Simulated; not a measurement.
## LiZnI3 (model cell, started as cubic perovskite with Zn in the octahedra): a soft mode frozen in

Aim: this structure of LiZnI3 (model cell, started as cubic perovskite with Zn in the octahedra) is to be tested for unstable modes, and one is followed downhill.

Main program and level: unnamed code; DFT PBEsol, scalar-relativistic, plane waves, PAW; PAW set soft_1.

The structure was built from a prototype and need not be the compound's stable phase.

## Step 1: Starting point

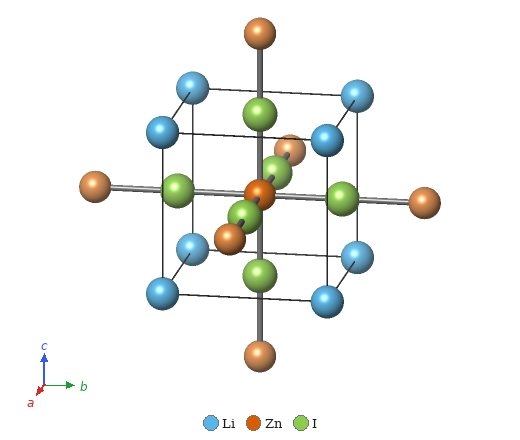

The starting structure, seen slightly off an axis (lithium blue, zinc orange, iodine green). Some periodic images of atoms are drawn too.

## Step 2: Response at finite wavevector

The cell comes from relaxations at this level that are not shown. Stability and thermal properties need the whole zone. Linear response on a 2×2×2 q mesh gives force constants as far as a supercell of that size would.

File input.yaml:

```yaml
crystal:
  lattice:
    - [5.5671905569, 0.0, 0.0]
    - [0.0, 5.5671905569, 0.0]
    - [0.0, 0.0, 5.5671905569]
  atoms:
    - { symbol: Li, position: [0.0, 0.0, 0.0] }
    - { symbol: Zn, position: [0.5, 0.5, 0.5] }
    - { symbol: I, position: [0.5, 0.5, 0.0] }
    - { symbol: I, position: [0.5, 0.0, 0.5] }
    - { symbol: I, position: [0.0, 0.5, 0.5] }
kpoints:
  mp_grid: { grid: [6, 6, 6] }
hamiltonian:
  xc: pbesol
  pseudopotentials: { kind: paw, paw: { folder: soft_1 }, xc_functional: pbe }
scf:
  occupations: { method: methfessel_paxton, width: 0.2 }
output:
  eigenvalues: true
phonons:
  method: dfpt
  qmesh: [2, 2, 2]
  temperatures: { t_max: 1000, t_step: 50 }
  qpath:
    path:
      - [[0.0, 0.0, 0.0], [0.0, 0.5, 0.0], [0.5, 0.5, 0.0], [0.0, 0.0, 0.0], [0.5, 0.5, 0.5], [0.0, 0.5, 0.0]]
      - [[0.5, 0.5, 0.5], [0.5, 0.5, 0.0]]
    npoints: 10
```

Run with:

```bash
$ dft run input.yaml --threads 4 --pin off --max-ram 16384MiB --backend cpu --events-out ev --progress --plain --runs-dir out
```

Numbers of over 12 decimals in the logs are rounded to 6 here.

What it wrote:

```text
Engine: dft, aarch64-unknown-linux-gnu
Pseudopotentials: kind: paw
Pseudopotential: Li, paw, valence charge 3, recommended cutoff 420 eV (normal), soft_1/Li.paw
Pseudopotential: Zn, paw, valence charge 12, recommended cutoff 420 eV (normal), soft_1/Zn.paw
Pseudopotential: I, paw, valence charge 17, recommended cutoff 420 eV (normal), soft_1/I.paw
Functional definition: PBEsol
  exchange = pbesol_x
  correlation = pbesol_c
Crystal: 5 atoms, lattice volume = 172.547 Å³
Basis set: ecut = 420 eV, 3407 PW (Γ), exchange–correlation on 80×80×80 points (8 copies of the dense FFT grid, shifted against one another)
Bands: 40, of which v1, the nominal top of the filled ones, is band 33 counted from 1 (32 counted from 0)
Symmetry: 48 space group operations
k-points: 20 of 216
Non-local potential: Li, projectors of the file, l = 0: 3, l = 1: 2, l = 2: 1
Non-local potential: Zn, projectors of the file, l = 0: 2, l = 1: 2, l = 2: 3, l = 3: 1
Non-local potential: I, projectors of the file, l = 0: 2, l = 1: 2, l = 2: 2, l = 3: 1
PAW form: soft (Blöchl's): semilocal exchange-correlation on the pseudo side does not see the compensation charge
PAW frozen core: Zn, regenerated for the run's functional, and the local potential with it (the file was generated under x = pbe(κ = 0.804, μ = 0.219515), c = pbe(β = 0.066725))
PAW frozen core: I, regenerated for the run's functional, and the local potential with it (the file was generated under x = pbe(κ = 0.804, μ = 0.219515), c = pbe(β = 0.066725))
PAW one-centre angular grid: Li, 110 points (default); XC on 64 Gauss nodes
PAW one-centre angular grid: Zn, 590 points (default); XC on 64 Gauss nodes
PAW one-centre angular grid: I, 590 points (default); XC on 64 Gauss nodes
Initial density: superposition of atomic densities (chi_scale 0.1, normalization cell, long waves kept (reshape's long-wave potential 0.01 eV rms))
Initial wavefunctions: pseudopotential atomic-orbital guess
Functional: x = pbesol(κ = 0.804, μ = 0.123457), c = pbesol(β = 0.046)
SCF iter   1: F=—  HF=-25784.330012 eV  |F-HF|=—  |Δ(HF+E_count)|=         —  Δρ=5.37e-2  dr2=3.34e0  ethr=3.10e-3  ⟨swp⟩=8.1  Hψ=3713  notcnv=0
preconditioner: auto → LDOS  [metal: Δε(μ)=0.064 eV  Ē_g=10.763 eV  σ=0.200 eV  W_gap=0.26  n_scr=32 (ndim 8)  ℏωp=16.5 eV  f_vac=0.052  D(μ)=2.59/eV (n_scr^D=18)  β→1.0]
SCF iter   2: F=—  HF=-25785.750044 eV  |F-HF|=—  |Δ(HF+E_count)|=    1.42e0  S|Δr|=    0.00e0  Δρ=9.35e-2  dr2=7.86e0  ethr=3.10e-3  ⟨swp⟩=4.2  Hψ=1855  notcnv=0  defer=36  recentre
preconditioner: auto → none  [metal: Δε(μ)=0.005 eV  Ē_g=8.672 eV  σ=0.200 eV  W_gap=0.02  n_scr=32 (ndim 8)  ℏωp=16.5 eV  f_vac=0.178  D(μ)=0.82/eV (n_scr^D=0)  β→0.5]
SCF iter   3: F=—  HF=-25783.344827 eV  |F-HF|=—  |Δ(HF+E_count)|=    2.41e0  S|Δr|=    0.00e0  Δρ=1.40e-2  dr2=1.92e-1  ethr=3.10e-3  ⟨swp⟩=3.0  Hψ=1668  notcnv=0  defer=38
SCF iter   4: F=—  HF=-25783.309459 eV  |F-HF|=—  |Δ(HF+E_count)|=   3.54e-2  S|Δr|=    0.00e0  Δρ=1.68e-3  dr2=3.30e-3  ethr=2.91e-4  ⟨swp⟩=2.0  Hψ=1301  notcnv=0  defer=37
SCF iter   5: F=—  HF=-25783.316575 eV  |F-HF|=—  |Δ(HF+E_count)|=   7.12e-3  S|Δr|=    0.00e0  Δρ=1.65e-3  dr2=2.59e-3  ethr=5.01e-6  ⟨swp⟩=2.0  Hψ=1618  notcnv=0  defer=37
SCF iter   6: F=—  HF=-25783.317148 eV  |F-HF|=—  |Δ(HF+E_count)|=   5.74e-4  S|Δr|=    0.00e0  Δρ=5.30e-4  dr2=2.57e-4  ethr=3.92e-6  ⟨swp⟩=2.0  Hψ=993  notcnv=0  defer=37
SCF iter   7: F=—  HF=-25783.317075 eV  |F-HF|=—  |Δ(HF+E_count)|=   7.36e-5  S|Δr|=    0.00e0  Δρ=2.18e-4  dr2=4.21e-5  ethr=3.89e-7  ⟨swp⟩=3.0  Hψ=1510  notcnv=0  defer=37
SCF iter   8: F=—  HF=-25783.317065 eV  |F-HF|=—  |Δ(HF+E_count)|=   1.01e-5  S|Δr|=    0.00e0  Δρ=5.42e-5  dr2=2.67e-6  ethr=6.38e-8  ⟨swp⟩=2.0  Hψ=877  notcnv=0  defer=37
SCF iter   9: F=—  HF=-25783.317064 eV  |F-HF|=—  |Δ(HF+E_count)|=   1.16e-6  S|Δr|=    0.00e0  Δρ=3.74e-6  dr2=1.08e-8  ethr=4.05e-9  ⟨swp⟩=2.0  Hψ=958  notcnv=0  defer=37
SCF iter  10: F=—  HF=-25783.317064 eV  |F-HF|=—  |Δ(HF+E_count)|=   4.88e-9  S|Δr|=    0.00e0  Δρ=9.68e-7  dr2=7.65e-10  ethr=1.64e-11  ⟨swp⟩=2.1  Hψ=1153  notcnv=0  defer=37
SCF iter  11: F=-25783.317064 eV  HF=-25783.317064 eV  |F-HF|=0.00e0  |Δ(HF+E_count)|=  2.18e-10  S|Δr|=    0.00e0  Δρ=5.62e-8  dr2=4.27e-12  ethr=1.00e-12  ⟨swp⟩=14.7  Hψ=5354  notcnv=0
SCF 1 converged in 11 iterations: F = -25783.317064 eV  dr2 = 4.27e-12
  greatest PAW one-centre occupation: 0.999 electrons in one spin orbital (limit 2), on the Li atom at site 0 (counted from 0), in its partial waves of l = 0
Initial density: read from a saved state, or passed on in memory by an earlier SCF of this step, an earlier step, the calling program or the single point that the run made first
iter 1 solved again at ethr=3.66e-7 eV; its pass at ethr=3.10e-3 eV (dr2=2.41e-4 eV) is discarded
SCF iter   1: F=—  HF=-25783.317067 eV  |F-HF|=—  |Δ(HF+E_count)|=         —  Δρ=2.11e-6  dr2=4.23e-9  ethr=3.66e-7  ⟨swp⟩=3.4  Hψ=5778  notcnv=0
eigensolver tolerance schedule: the retry pair's looser diagonalisation over-reported the residual by 57024.40 of it (diagonalisation noise at an unbounded share of the residual, at the tolerance the schedule requests for it); recorded, not acted on — ethr = c·dr2/N_el stays at c = 1.0e-1
preconditioner: auto → none  [metal: Δε(μ)=0.010 eV  Ē_g=9.755 eV  σ=0.200 eV  W_gap=0.04  n_scr=32 (ndim 8)  ℏωp=16.5 eV  f_vac=0.185  D(μ)=0.80/eV (n_scr^D=0)]
SCF iter   2: F=—  HF=-25783.317064 eV  |F-HF|=—  |Δ(HF+E_count)|=   3.18e-6  S|Δr|=    0.00e0  Δρ=2.60e-6  dr2=6.18e-9  ethr=6.41e-12  ⟨swp⟩=4.0  Hψ=2320  notcnv=0
SCF iter   3: F=—  HF=-25783.317064 eV  |F-HF|=—  |Δ(HF+E_count)|=   2.32e-9  S|Δr|=    0.00e0  Δρ=8.72e-7  dr2=7.64e-10  ethr=6.41e-12  ⟨swp⟩=2.0  Hψ=984  notcnv=0
SCF iter   4: F=—  HF=-25783.317064 eV  |F-HF|=—  |Δ(HF+E_count)|=  1.75e-10  S|Δr|=    0.00e0  Δρ=6.68e-7  dr2=4.25e-10  ethr=1.16e-12  ⟨swp⟩=1.0  Hψ=800  notcnv=0
SCF iter   5: F=—  HF=-25783.317064 eV  |F-HF|=—  |Δ(HF+E_count)|=  1.27e-10  S|Δr|=    0.00e0  Δρ=3.92e-7  dr2=1.45e-10  ethr=1.00e-12  ⟨swp⟩=2.0  Hψ=872  notcnv=0
SCF iter   6: F=—  HF=-25783.317064 eV  |F-HF|=—  |Δ(HF+E_count)|=  2.55e-11  S|Δr|=    0.00e0  Δρ=2.78e-7  dr2=7.25e-11  ethr=1.00e-12  ⟨swp⟩=1.0  Hψ=800  notcnv=0
SCF iter   7: F=—  HF=-25783.317064 eV  |F-HF|=—  |Δ(HF+E_count)|=  7.28e-12  S|Δr|=    0.00e0  Δρ=1.51e-7  dr2=2.17e-11  ethr=1.00e-12  ⟨swp⟩=1.0  Hψ=800  notcnv=0
SCF iter   8: F=-25783.317064 eV  HF=-25783.317064 eV  |F-HF|=7.28e-12  |Δ(HF+E_count)|=  1.82e-11  S|Δr|=    0.00e0  Δρ=6.59e-8  dr2=3.99e-12  ethr=1.00e-12  ⟨swp⟩=5.0  Hψ=2389  notcnv=0
SCF 2 converged in 8 iterations: F = -25783.317064 eV  dr2 = 3.99e-12
phonons: the bands overlap, so this run is a metal and interpolates without the dipole-dipole term. If the crystal is really an insulator or semiconductor, its LO-TO splitting is missing
NSCF: frozen V_eff on 20 k-points
NSCF: frozen V_eff on 64 k-points
DFPT response loops at q = (0, 0, 0) (fractional): preconditioner auto → none (partly filled bands, converged f_vac=0.185); β = 0.50; Broyden in place of MSR1
NSCF: frozen V_eff on 128 k-points
DFPT response loops at q = (0, 0, -0.5) (fractional): mixed as the last ones told, above
NSCF: frozen V_eff on 128 k-points
DFPT response loops at q = (0, -0.5, -0.5) (fractional): mixed as the last ones told, above
NSCF: frozen V_eff on 128 k-points
DFPT response loops at q = (-0.5, -0.5, -0.5) (fractional): mixed as the last ones told, above
SCF converged after 11 iterations
Stability not checked: this state was not tested for a lower state beside it, because cold or Methfessel-Paxton smearing, or corrected tetrahedra, fill the levels in a way that the test cannot read (fill_not_monotonic; see scf.lower_state_search)
Free energy (F): -25783.317064 eV
Harris-Foulkes:  -25783.317064 eV  (|F-HF|=0.00e0)
Internal energy: -25783.327397 eV  (E = F + TS)
E sigma→0 (E₀):  -25783.319647 eV
Entropy (-TS):   0.010334 eV (2.067 meV/atom)
Fermi energy:    4.597404 eV
--- Per-component energies (eV) ---
  E_band       = -1288.198459
  E_kinetic    = 639.951849
  E_local      = -10081.337352  (includes V_loc(G=0)·N_el)
  E_nonlocal   = 1156.552767
  E_hartree    = 4407.557960
  E_xc         = -406.897135
  E_vxc        = -393.870856  (∫ρ·V_xc dr)
  E_paw        = -15995.067146  (= ΣΔE_a)
  E_vpaw       = -1424.603305  (= ΣTr[D̂ρ^β])
  E_aug_tail   = -0.007348  (compensation charges beyond the density's cutoff)
  E_ewald      = -5506.114756
  E_core_change = 2.033763  (= ΣΔE_core)
  E_smearing   = 0.010334  (= −TS)
  E_closure    = -0.000000  (closes the sum)
  Σ components = -25783.317064   (vs F -25783.317064, Δ=0.00e0)
--- Band table (eV; the first three rows and the last of 20) ---
  k-point 0: bands = [... 29 lower, 3.5454, 3.5574, 3.8946, 3.8946, 3.8946, 6.7995, 9.9800, 9.9800, ... 3 higher]
  k-point 1: bands = [... 29 lower, 3.4542, 3.4620, 3.8294, 3.8294, 4.5610, 7.1818, 9.7294, 10.2065, ... 3 higher]
  k-point 2: bands = [... 29 lower, 3.1740, 3.3073, 3.7950, 3.7950, 5.7894, 7.9540, 9.0257, 10.0031, ... 3 higher]
  k-point 19: bands = [... 29 lower, 4.2202, 4.6050, 4.6050, 4.6050, 6.8220, 8.5023, 8.5023, 8.5023, ... 3 higher]
--- Phonons (Γ-DFPT): 4 representative perturbations + reference (Σ response iterations 15) ---
  ASR residual: 7.040e-5 → 0.000e0 eV/Å²; symmetrization residual: 8.932e-6 eV/Å²
  ASR residual per site (eV/Å²): 3.60e-6 7.04e-5 6.55e-5 6.55e-5 6.55e-5
  Γ frequencies (cm⁻¹): -170.64 -170.64 -170.64 -27.15 -27.15 -27.15 -16.89 -16.89 -16.89 0.00 0.00 0.00 111.71 111.71 111.71
--- Phonons (arbitrary-q DFPT): 4 irreducible q on the 2×2×2 mesh ---
  q = [0.0000, 0.0000, 0.0000] (star 1, of the zone-centre solve; hermiticity 4.55e-6, symmetrization 3.41e-11): -170.64 -170.64 -170.64 -27.15 -27.15 -27.15 -16.89 -16.89 -16.89 -0.00 0.00 0.00 111.71 111.71 111.71
  q = [0.0000, 0.0000, -0.5000] (star 3, 9 solved perturbations in 504 linear systems a pass and spin channel, the states on 64 of 216 k-point pairs; hermiticity 3.00e-6, symmetrization 2.62e-11): -161.87 -161.87 -106.10 -31.57 -30.41 -30.41 23.03 23.03 24.11 24.11 28.34 111.82 111.82 112.69 124.68
  q = [0.0000, -0.5000, -0.5000] (star 3, 9 solved perturbations in 504 linear systems a pass and spin channel, the states on 64 of 216 k-point pairs; hermiticity 3.03e-6, symmetrization 1.34e-12): -149.25 -149.25 -149.22 -65.45 -32.46 -14.34 -14.34 31.39 33.01 33.01 56.75 113.67 129.45 133.80 133.80
  q = [-0.5000, -0.5000, -0.5000] (star 1, 4 solved perturbations in 184 linear systems a pass and spin channel, the states on 64 of 216 k-point pairs; hermiticity 1.41e-7, symmetrization 2.12e-11): -169.32 -169.32 -169.32 -65.63 -65.63 -65.63 -38.16 -38.16 63.31 63.31 63.31 136.17 136.17 136.17 143.80
  sum rule: each row above includes the acoustic sum rule's correction from the zone centre's row sums; it moved no ω² by more than (0.54 cm⁻¹)²
  mesh force constants: q→R imaginary residual 4.35e-18; ASR residual 7.040e-5 → 0.000e0 eV/Å²; symmetrization residual 6.217e-15 eV/Å²
  interpolated dispersion: 62 rows × 15 modes
  density of states and harmonic sums: on the 12×12×12 q-mesh, interpolated from the force constants of a 2×2×2 supercell (no non-analytic term)
  largest difference from the sums on the solved wave vectors: F 2.23e-1 eV, S 3.11e-4 and C_V 8.78e-5 eV/K
  zero-point energy: 0.040588 eV/cell   skipped modes (ω ≤ 0): 555, of them read as no rigid motion or as one in doubt: 552 (6.354e0 modes/cell left out, lowest -170.64 cm⁻¹)   left out of the sums: 4.24e-1 of the cell's modes: C_V's classical limit lies that fraction below 3 k_B per atom; for a crystal, a wire or a layer, F and S can be off by more, and a phonons.interpolated_qmesh denser along its periods is the remedy for the sampling
```

Wall time 5.2 min (4 threads of Arm Neoverse V1, shared host); peak memory 1.5 GiB.

In the SCF lines HF is the Harris–Foulkes energy and dr2 the Hartree energy of the density residual, in eV; the loop may stop once dr2 is under the threshold and the program's other checks hold. Hψ counts applications of the Hamiltonian.

This step gave:

```yaml
volume_per_atom: 34.51 Å³
gap_on_the_k_mesh: 0 eV
sum_rule_residual_before_enforcement: 7.04e-5 eV/Å²
lowest_frequency_on_the_path: -170.6 cm⁻¹
point_group: m-3m
highest_frequency_on_the_path_or_at_a_solved_wavevector: 144.3 cm⁻¹
highest_optical_mode_at_the_zone_centre_no_lo_to_term: 111.7 cm⁻¹
lowest_optical_zone_centre_mode: -170.6 cm⁻¹
lowest_mode_on_the_q_mesh_acoustic_modes_at_gamma_apart: -170.6 cm⁻¹
```

Frequencies (cm⁻¹) solved at each irreducible wavevector; negative means imaginary. Frequencies by wavevector, by row:

```
q in reciprocal lattice units  star  mode 1  mode 2  mode 3  mode 4  mode 13  mode 14  mode 15
                        0 0 0     1  -170.6  -170.6  -170.6   -27.1    111.7    111.7    111.7
                     0 0 -0.5     3  -161.9  -161.9  -106.1   -31.6    111.8    112.7    124.7
                  0 -0.5 -0.5     3  -149.2  -149.2  -149.2   -65.5    129.4    133.8    133.8
               -0.5 -0.5 -0.5     1  -169.3  -169.3  -169.3   -65.6    136.2    136.2    143.8
```

Interpolated from a 2×2×2 q mesh. The phonon branches at the labelled points (cm⁻¹):

```
    point  branch 1  branch 2  branch 3  branch 4  branch 12  branch 13  branch 14  branch 15
        Γ      -171      -171      -171       -27          0        112        112        112
        X      -162      -162      -106       -32        112        112        113        125
        M      -149      -149      -149       -65        114        130        134        134
        Γ      -171      -171      -171       -27          0        112        112        112
        R      -169      -169      -169       -66        136        136        136        144
        X      -162      -162      -106       -32        112        112        113        125
jump to R      -169      -169      -169       -66        136        136        136        144
        M      -149      -149      -149       -65        114        130        134        134
```

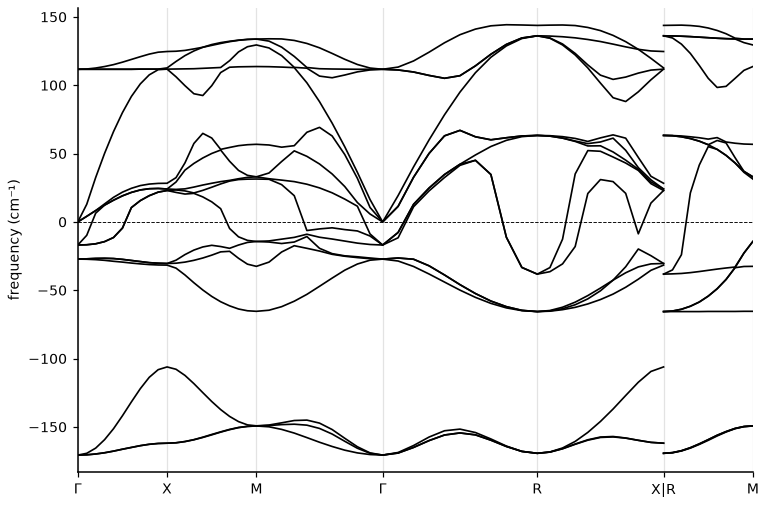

Phonon branches along the path.

Symmetry leaves 4 wavevectors to solve. The lowest mode among them, the acoustic zeros apart, lies at Γ and is imaginary, 170.6i cm⁻¹, so the energy falls along it.

## Step 3: The mode frozen in, largest atomic shift 0 Å

The mode followed lies at Γ with frequency 170.6i cm⁻¹ and is 3-fold degenerate, the softest among the wavevectors solved. At small amplitude the distorted cell has space group no. 38 by a symmetry search on the positions. The undistorted cell that holds it gives the zero of energy on the same k mesh.

input.yaml, the sections that differ from step 2:

```yaml
output:
  forces: true
  stress: true
  eigenvalues: true
# crystal, kpoints, hamiltonian, scf: as in step 2
# phonons: removed
```

What it wrote:

```text
[...]
Crystal: 5 atoms, lattice volume = 172.547 Å³
Basis set: ecut = 420 eV, 3407 PW (Γ), exchange–correlation on 80×80×80 points (8 copies of the dense FFT grid, shifted against one another)
Bands: 40, of which v1, the nominal top of the filled ones, is band 33 counted from 1 (32 counted from 0)
Symmetry: 48 space group operations
[...]
k-points: 20 of 216
[...]
k-point 0: bands = [... 29 lower, 3.5454, 3.5575, 3.8946, 3.8946, 3.8946, 6.7995, 9.9800, 9.9800, ... 3 higher]
  k-point 1: bands = [... 29 lower, 3.4542, 3.4620, 3.8293, 3.8293, 4.5610, 7.1818, 9.7294, 10.2064, ... 3 higher]
  k-point 2: bands = [... 29 lower, 3.1739, 3.3073, 3.7950, 3.7950, 5.7894, 7.9540, 9.0257, 10.0031, ... 3 higher]
  k-point 19: bands = [... 29 lower, 4.2202, 4.6050, 4.6050, 4.6050, 6.8220, 8.5023, 8.5023, 8.5023, ... 3 higher]
[key lines of the parts left out:]
SCF converged after 9 iterations
Free energy (F): -25783.317064 eV
Fermi energy:    4.597394 eV
P = ⅓ Tr σ = -0.0023 GPa (-0.023 kbar)
```

Run time: 2.7 s. Hardware: 4 threads; peak memory 0.52 GiB; 9.9 s of CPU time.

This step gave:

```yaml
pressure: -0.002280 GPa
energy_from_the_undistorted_cell: 0 meV/atom
```

The run ends at a pressure of 0.00 GPa.

## Step 4: The mode frozen in, largest atomic shift 0.6 Å

The atoms are moved along the unstable eigenvector, the largest shift by 0.6 Å, with the cell fixed.

input.yaml, the sections that differ from step 3:

```yaml
crystal:
  lattice:
    - [5.5671905569, 0.0, 0.0]
    - [0.0, 5.5671905569, 0.0]
    - [0.0, 0.0, 5.5671905569]
  atoms:
    - { symbol: Li, position: [0.0, -0.0762079301, -0.0762079301] }
    - { symbol: Zn, position: [0.5, 0.4992281312, 0.4992281312] }
    - { symbol: I, position: [0.5, 0.502347575, -0.0001299221] }
    - { symbol: I, position: [0.5, -0.0001299221, 0.502347575] }
    - { symbol: I, position: [0.0, 0.502347575, 0.502347575] }
# kpoints, hamiltonian, scf, output: as in step 3
```

What it wrote:

```text
[...]
Crystal: 5 atoms, lattice volume = 172.547 Å³
Basis set: ecut = 420 eV, 3407 PW (Γ), exchange–correlation on 80×80×80 points (8 copies of the dense FFT grid, shifted against one another)
Bands: 40, of which v1, the nominal top of the filled ones, is band 33 counted from 1 (32 counted from 0)
Symmetry: 4 space group operations
[...]
k-points: 52 of 216 (time reversal used)
[...]
k-point 0: bands = [... 29 lower, 3.5007, 3.5055, 3.8443, 3.8476, 3.8678, 6.9527, 9.5443, 9.8323, ... 3 higher]
  k-point 1: bands = [... 29 lower, 3.4045, 3.4223, 3.7638, 3.7787, 4.5385, 7.3157, 9.5134, 9.9624, ... 3 higher]
  k-point 2: bands = [... 29 lower, 3.1566, 3.2449, 3.7070, 3.7420, 5.7746, 8.0524, 9.0561, 10.0020, ... 3 higher]
  k-point 51: bands = [... 29 lower, 4.1783, 4.5104, 4.5564, 4.5792, 7.0019, 8.4226, 8.4386, 8.4703, ... 3 higher]
[key lines of the parts left out:]
SCF converged after 10 iterations
Free energy (F): -25783.446264 eV
Fermi energy:    4.550929 eV
P = ⅓ Tr σ = 0.0642 GPa (0.642 kbar)
```

Wall time 12 s (4 threads); peak memory 0.59 GiB; 46 s of CPU time.

Numbers from this step:

| Quantity | Value |
| --- | --- |
| pressure | 0.06425 GPa |
| energy from the undistorted cell | -25.80 meV/atom |

The energy, extrapolated to zero smearing, is -25.80 meV/atom against the undistorted cell.

The run ends at a pressure of 0.06 GPa, with forces up to 0.38 eV/Å.

(Continued in part 2 of 3.)

[Logs are printed without paths, hosts, clocks, repeated set-up lines and the standing remarks that a program may print on its own settings, such as how far it seeks lower states.]

[Hosts, paths, dates, database ids (printed as entryN), source tags and the programs' standing remarks are cut or masked in the printed files.]
